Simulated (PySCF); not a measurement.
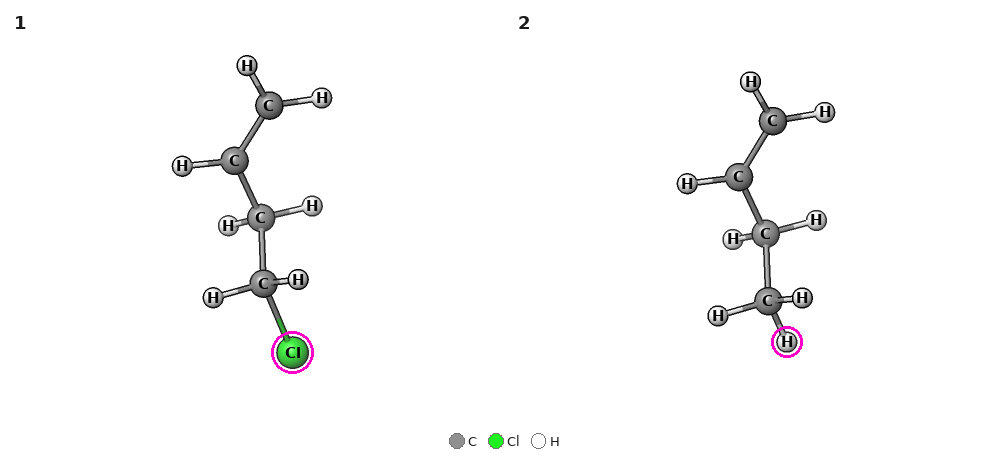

2 molecules with one skeleton, seen from the same side and at one scale; the atom that differs is circled. Charge 0, singlet. Computed geometries: PBE0-D3(BJ)/def2-SVP optimisations, one conformation each. Properties computed with PySCF 2.14.0.

One atom differs, called X below: Cl in panel 1, H in panel 2. Their formulas are C4H7Cl (`C=CCCCl`), C4H8 (`C=CCC`).

**In which is the dipole moment larger (PBE0/pcSseg-1)?**

In panel 1 (X = Cl).

**In which is the GIAO shielding of the C bonded to X larger (PBE0/pcSseg-1)?**

In panel 2 (X = H).

Give the values. With PBE0-D3(BJ)/def2-SVP: length of X–C (Å), mean angle X–C–H (°). With PBE0/pcSseg-1: dipole moment (D), HOMO energy (Kohn–Sham orbital) (eV), HOMO–LUMO gap (eV), Hirshfeld charge of X (e), GIAO shielding of the C bonded to X (ppm).

```csv
quantity,1 (Cl),2 (H),2 − 1
length of X–C (Å),1.788,1.101,−0.687
mean angle X–C–H (°),107.1,107.8,+0.7
dipole moment (D),2.03,0.39,−1.64
HOMO energy (Kohn–Sham orbital) (eV),−7.79,−7.38,+0.41
HOMO–LUMO gap (eV),7.59,7.80,+0.21
Hirshfeld charge of X (e),−0.08,0.04,+0.12
GIAO shielding of the C bonded to X (ppm),136.1,167.8,+31.7
```

Wall time of the runs with 12 atoms in the input: PBE0/pcSseg-1 NMR shielding (2 runs), 5.8 to 9.3 s each; PBE0-D3(BJ)/def2-SVP geometry optimisation (2 runs), 12 to 19 s each. They ran on one thread of Arm Neoverse V1. Each time covers all that its run computed. The hosts were shared, so the times are rough.
